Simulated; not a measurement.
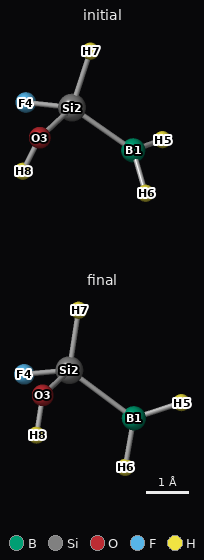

The structure of BSiH₄OF (coarse preliminary run) before (top) and after (bottom) a relaxation, at one scale.

The picture is a ball-and-stick view, seen at a tilt.

The start comes from a force field.

Method: RKS PBE-D4/def2-SVP.

Input
```yaml
crystal:
  periodic: [false, false, false]
  atoms:
    - {symbol: B, position_ang: [-1.219900, 0.293600, 0.305800]}
    - {symbol: Si, position_ang: [0.537500, -0.362800, 0.241000]}
    - {symbol: O, position_ang: [1.490700, 0.654400, -0.749900]}
    - {symbol: F, position_ang: [0.598000, -1.909200, -0.402200]}
    - {symbol: H, position_ang: [-2.096700, -0.228000, 0.902700]}
    - {symbol: H, position_ang: [-1.539200, 1.337200, -0.303600]}
    - {symbol: H, position_ang: [1.113100, -0.395900, 1.610800]}
    - {symbol: H, position_ang: [1.208500, 0.553700, -1.660500]}
basis:
  gaussian: {orbitals: def2-SVP}
hamiltonian: {xc: pbe, dispersion: d4}
relax: {f_tol: 0.03, max_steps: 200}
```

Command:
```bash
dft run in.yaml --threads 2 --pin off --events-out ev --progress --plain --max-ram 4352MiB
```

Summarise the run.

H6 moves most after the best rigid fit: 1.00 Å. Largest moves by element: H 1.00 Å, O 0.19 Å, F 0.17 Å, Si 0.10 Å, B 0.09 Å. Some distances before and after: B1–Si2 1.877 → 2.012 Å, B1–H5 1.182 → 1.217 Å, B1–H6 1.250 → 1.219 Å, Si2–O3 1.710 → 1.681 Å. Bond angles that change, for instance: B1–Si2–H7 109.8° → 119.6°, Si2–O3–H8 108.9° → 114.6°, O3–Si2–H7 109.4° → 104.6°. Among other motions, groups turn about B1–Si2 by about 60°. After 14 accepted moves (16 points after the start) the energy has fallen by 33.8 kJ/mol. The largest force component goes from 2.4 to 0.024 eV/Å. The line search rejected the trial steps at points 3, 11 of the run, counted from 0. Cost: 25 s on 2 threads of Arm Neoverse V1, on a shared host.
